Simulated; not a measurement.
## Electronic structure of C$_{2}$H$_{9}$AlSi in real space

```yaml
atoms:
  - { symbol: Al, position_ang: [0.4904, -0.0598, -1.1596] }
  - { symbol: Si, position_ang: [0.3635, -0.3895, 2.0068] }
  - { symbol: C, position_ang: [0.1139, -1.2274, 0.3609] }
  - { symbol: H, position_ang: [1.9042, -0.1751, -1.8815] }
  - { symbol: C, position_ang: [-0.8150, 1.2615, -1.7545] }
  - { symbol: H, position_ang: [-0.5541, 0.7782, 2.1342] }
  - { symbol: H, position_ang: [1.7570, 0.1285, 2.1234] }
  - { symbol: H, position_ang: [0.1187, -1.2895, 3.1680] }
  - { symbol: H, position_ang: [-0.9298, -1.5611, 0.3169] }
  - { symbol: H, position_ang: [0.7568, -2.1133, 0.3233] }
  - { symbol: H, position_ang: [-0.4719, 2.2694, -1.4929] }
  - { symbol: H, position_ang: [-1.8003, 1.1258, -1.3020] }
  - { symbol: H, position_ang: [-0.9333, 1.2521, -2.8425] }
```

The product side of a reaction path; geometry: PBE0-D4/def2-TZVP; a saddle point, not a minimum.

Method: RKS PBE0-D4/def2-TZVPP.

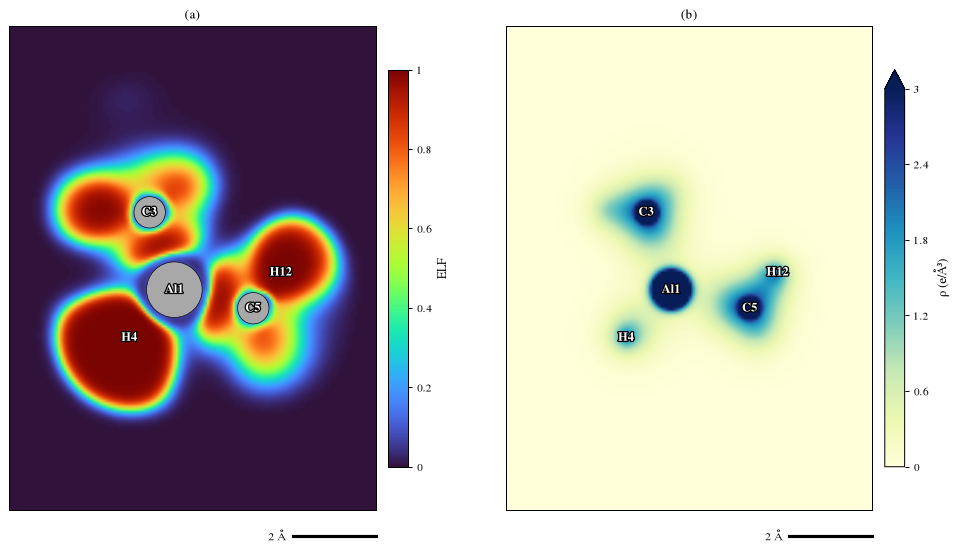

Figure 1. (a) electron localisation function; (b) total electron density on the plane of atoms C3, Al1 and H4. Grey discs cover the atomic cores in the ELF map.

Q: What does the map show?

A: The plane passes through Al, C and H nuclei. C–Al (1.95 Å): ρ is about 0.72 e/Å³ halfway; the ELF peaks at about 0.95 between the atoms (a polar covalent bond). C–H (1.09 Å): ρ is about 1.9 e/Å³ halfway; the ELF climbs to about 1 towards the hydrogen, as it does in any bond to H: a covalent bond by its length. Al–H (1.59 Å): the density is about 0.54 e/Å³ at the midpoint; the ELF climbs to about 1 towards the hydrogen.

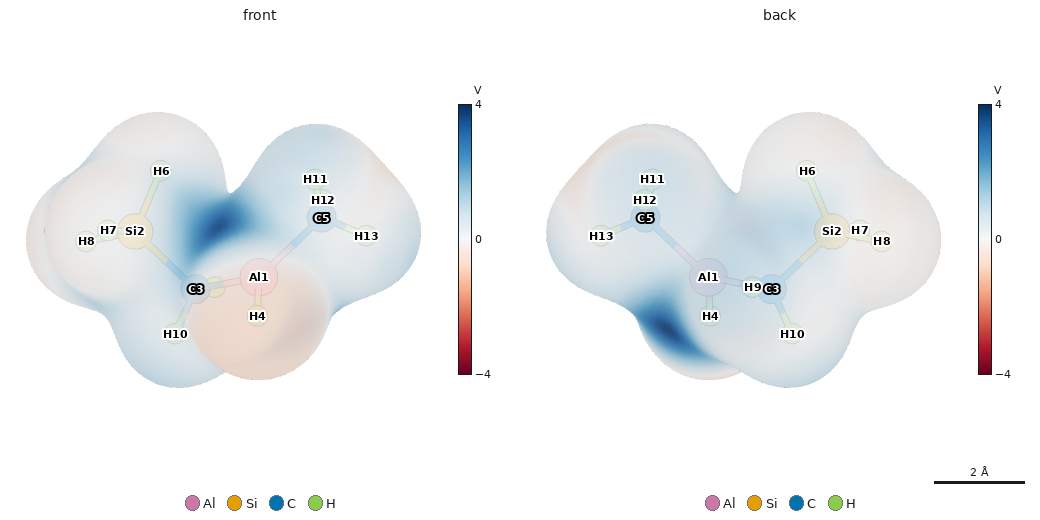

Figure 2. The electrostatic potential painted on the density surface at 0.002 e/bohr³, seen from the front and from behind; red is negative and blue positive.

Q: Describe the electrostatic potential map.

A: The most negative region (about −0.6 V, or −14 kcal/mol for a unit charge) lies over H4, the most positive (about +3.5 V, or +81 kcal/mol for a unit charge) over Al1.

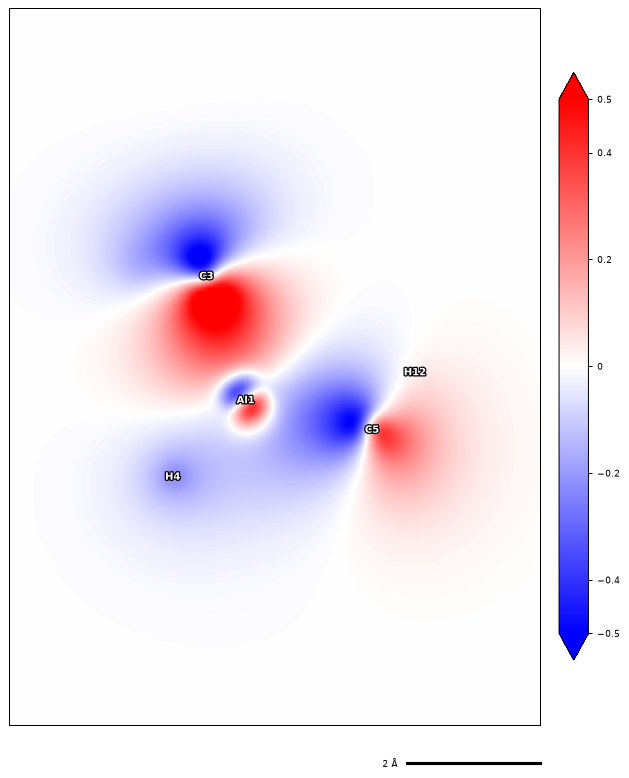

Figure 3. One frontier orbital on the plane of atoms H4, Al1 and C5 (values in Å⁻³ᐟ²; the overall sign is arbitrary).

Q: Which orbital is it: HOMO or LUMO?

A: The HOMO, at −7.82 eV. By Hirshfeld shares it lies mainly on C3 (about 35 %), Al1 (about 20 %), C5 (about 15 %), Si2 (about 10 %) and H8 (about 5 %).

A run of the PBE0-D4/def2-TZVPP calculation behind this (13 atoms in its input) took 5 s of wall time on 4 threads of Arm Neoverse N1. Launch command: `dft run in.yaml --threads 4 --pin off --events-out ev --progress --plain --max-ram 9574MiB`. The host was shared, and the program was a development build.
